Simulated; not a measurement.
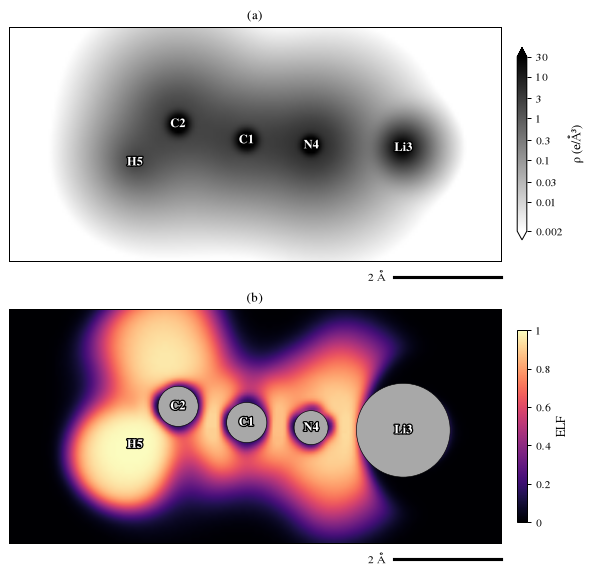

The picture shows: C2HLiN (SMILES [Li][N]=C=[CH]) (doublet). (a) total electron density; (b) ELF on the molecular plane. Grey discs cover the atomic cores in the ELF map.

Geometry: PBE0-D3(BJ)/def2-SVP.

These are results of isolated molecule in a Gaussian basis; Kohn-Sham density functional theory, functional PBE0, not measurements.

Input file:

```
basis:
  gaussian:
    orbitals: def2-TZVPD
crystal:
  periodic: [false, false, false]
  atoms:
    - symbol: C
      position_ang: [-1.549591, 1.400538, 1.272242]
    - symbol: C
      position_ang: [-0.296291, 1.503470, 1.675392]
    - symbol: Li
      position_ang: [-4.421642, 1.606822, 0.675194]
    - symbol: "N"
      position_ang: [-2.730107, 1.455901, 1.005121]
    - symbol: H
      position_ang: [0.517341, 0.833966, 1.392595]
hamiltonian:
  xc: pbe0
output: {forces: true, orbitals: {seedname: orbitals}}
magnetization:
  spin_polarized: true
  initial_magnetization: 1
```

Launched as:

```sh
dft run input.yaml --threads 1 --pin off --max-ram 2610MiB --events-out events.jsonl --progress --plain --runs-dir runs
```

Q: Read the bonding off the picture.

A: The section cuts through C, Li, N and H sites.
C–N (1.21 Å): the density is about 3.2 e/Å³ at the midpoint; the ELF peaks at about 0.85 between the atoms (a multiple bond).
C–C (1.32 Å): ρ is about 2.3 e/Å³ halfway; the ELF peaks at about 0.90 between the atoms; a short, multiple covalent bond.
Li–N (1.73 Å): ρ at the midpoint is about 0.68 e/Å³; the ELF peaks at about 0.90 in the valence shell of N, 0.7 Å from its nucleus, and falls to about 0.25 next to Li; a largely ionic contact.
C–H (1.09 Å): ρ is about 2 e/Å³ halfway; the ELF climbs to about 1 towards the hydrogen, as it does in any bond to H: an ordinary covalent bond to hydrogen.
The ELF also peaks beside C2, away from the bonds: non-bonding electrons, paired or unpaired.

Run time: the run behind this (5 atoms in its input) needed 9 s (wall time) on one thread of Arm Neoverse V1. The host was shared, so the time is rough. The program was a development build.
